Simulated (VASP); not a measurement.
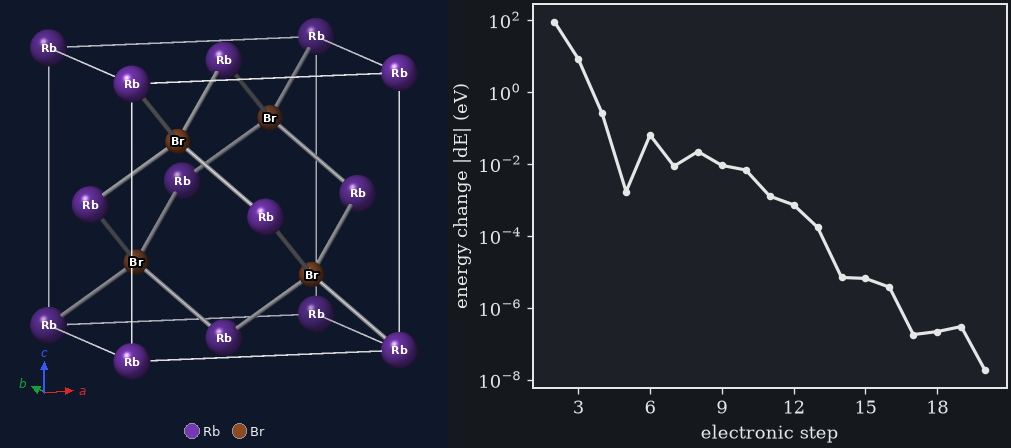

Beside the plot: the structure in its conventional cell.

The plot shows the electronic steps of a calculation: energy change |dE|.

RbBr (2 atoms in the cell), run with VASP.

INCAR
```
ENCUT = 520.000000
SIGMA = 0.020000
EDIFF = 1.00e-07
GGA = PE
PREC = Accurate
IBRION = -1
ISIF = 2
ISMEAR = -1
NBANDS = 15
NSW = 0
LASPH = .TRUE.
LCHARG = .FALSE.
LWAVE = .FALSE.
LREAL = .FALSE.
ISPIN = 2
MAGMOM = -1 -1
NELM = 81
```

KPOINTS
```
KPOINTS created by Atomic Simulation Environment
0
Gamma
6 6 6
0 0 0
```

POSCAR
```
Rb Br
 1.0000000000000000
     0.0000000000000000    3.8694968646209045    3.8694968646209045
     3.8694968646209045    0.0000000000000000    3.8694968646209045
     3.8694968646209045    3.8694968646209045    0.0000000000000000
 Rb  Br
   1   1
Cartesian
 -0.0000000000000000  0.0000000000000000  0.0000000000000000
  1.9347484323104520  1.9347484323104520  1.9347484323104520
```

Question: Was self-consistency reached?

Answer: Converged, in 20 steps. The energy change falls unevenly and jumps up by a factor of two or more twice on the way down, most sharply at step 6 (by a factor of about 40). The jump at step 6 comes where the charge density, held fixed for the first 5 steps, starts to be updated.

Question: Read the energy change at the first and at the last step drawn.

Answer: It starts near 90 and ends near 2 × 10⁻⁸ eV.

Timing: the VASP run behind this (2 atoms in its input) needed 72 s on one MPI rank of Intel Xeon Platinum 8488C. Launch command: `mpirun -np 1 vasp_std`. The host was shared, so the time is rough.
